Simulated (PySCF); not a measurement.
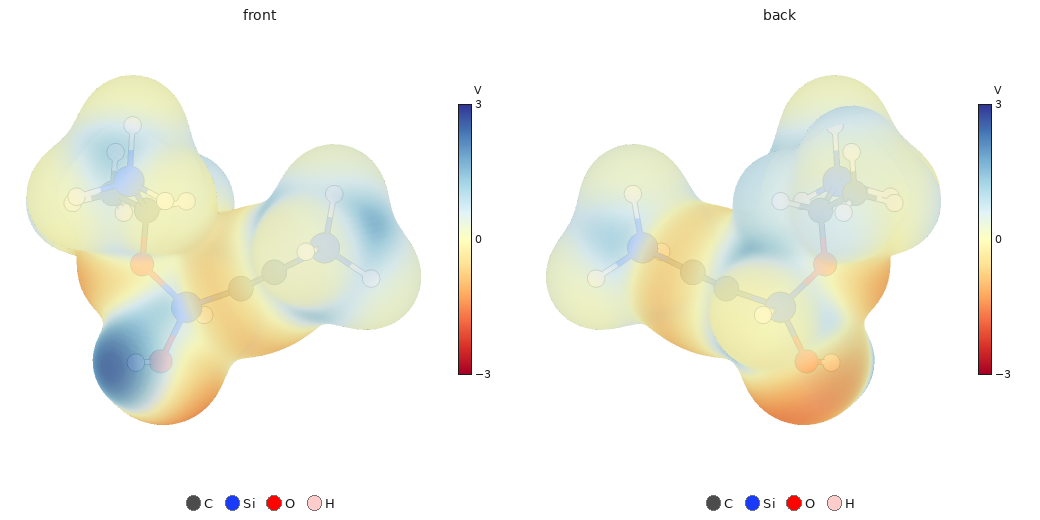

Figure. C₄H₁₂O₂Si₃. The electrostatic potential painted on the density surface at 0.002 e/bohr³, seen from the front and from behind; the colour scale runs from red (negative) to blue (positive).

Geometry: GFN2-xTB.

The calculation used PySCF, PBE0/pcSseg-1, SCF density, gas phase, non-relativistic.

```xyz
21

C    -3.0219   -0.1165   -0.4049
C    -1.5622    0.1052   -0.0323
Si   -1.2958    1.2676    1.4642
O    -0.9841   -1.1357    0.3396
Si    0.2390   -1.9155   -0.3893
O     0.5445   -3.2149    0.5286
C     1.6772   -0.7364   -0.4907
C     2.5351    0.1171   -0.5324
Si    3.8467    1.4172   -0.5672
H    -3.4798    0.8266   -0.6932
H    -3.5668   -0.5294    0.4407
H    -3.0988   -0.8174   -1.2357
H    -1.0343    0.4939   -0.9127
H    -1.9616    0.6744    2.6249
H    -1.8857    2.5724    1.1521
H     0.1423    1.3854    1.6991
H    -0.0829   -2.4603   -1.7022
H     0.4622   -3.1636    1.4771
H     4.9731    0.9359   -1.3711
H     4.2747    1.6808    0.8107
H     3.2701    2.6298   -1.1592
```

> Where is the surface potential most negative and most positive?

The most negative region (about −1.4 V) lies over O6, the most positive (about +2.4 V) over H18. O6 is a likely acceptor of a hydrogen bond.

Cost: the PBE0/pcSseg-1 NMR shielding run behind this (21 atoms in its input) took 77 s of wall time on one thread of Arm Neoverse V1, with a peak memory of 1 GiB. The host was shared, so the time is rough.
